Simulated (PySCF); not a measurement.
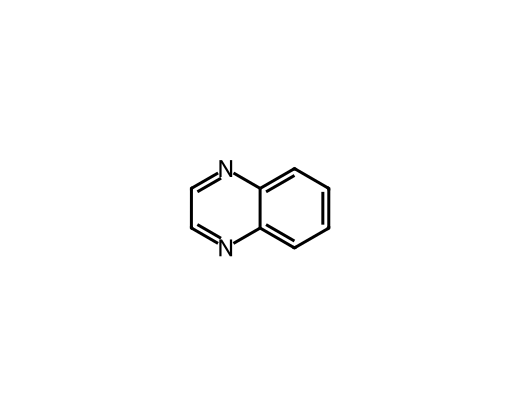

Figure made from data computed with PySCF.

Skeletal drawing of a molecule.

**Write the SMILES.**

c1ccc2nccnc2c1

**What is the molecular formula?**

C8H6N2.

**An optimisation with PBE0-D3(BJ)/def2-SVP gave a structure of which point group?**

C2v.

Run time: the PBE0-D3(BJ)/def2-SVP geometry optimisation behind this (16 atoms in its input) took 51 s on one thread (processor not recorded).
